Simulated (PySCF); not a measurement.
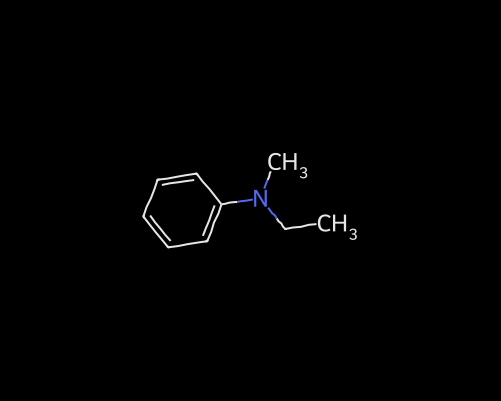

The drawing above gives the connectivity. The geometry was computed by an optimisation with PBE0-D3(BJ)/def2-SVP. No frequency run is at hand to confirm it as a minimum.

What does the molecule look like in three dimensions?

It has 23 atoms: 9 carbon, 13 hydrogen and 1 nitrogen (C9H13N). As SMILES it reads `CCN(C)c1ccccc1`. Independent rings (smallest set): 1 of 6 members, 1 of them aromatic. This geometry has C1 symmetry. Coordination: 3 C tetrahedral; 1 N trigonal planar; 6 C trigonal planar.

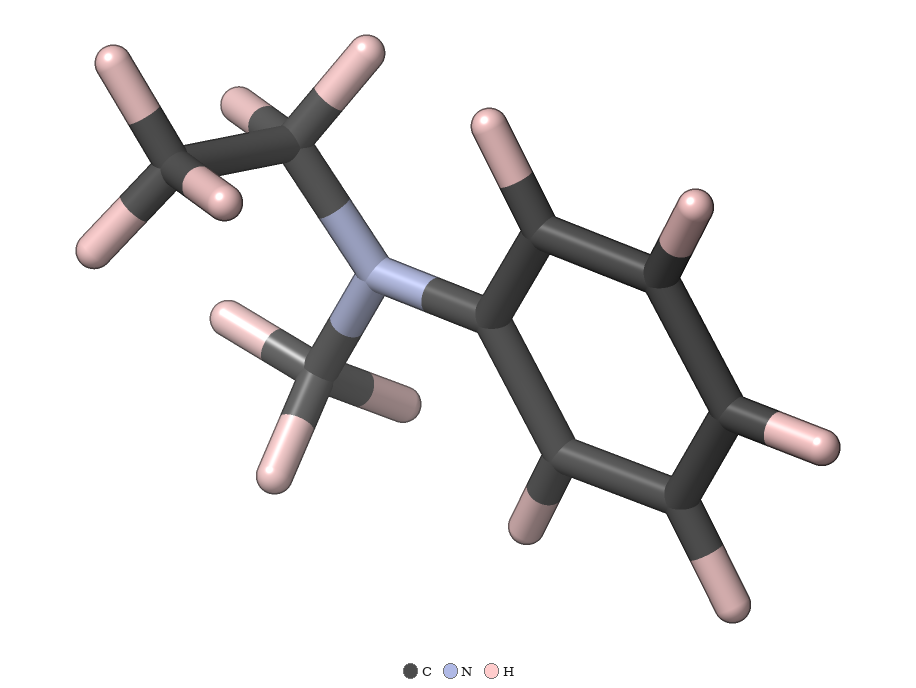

The PBE0-D3(BJ)/def2-SVP geometry optimisation behind this (23 atoms in its input) needed 3.3 min (wall time) on one thread (processor not recorded).
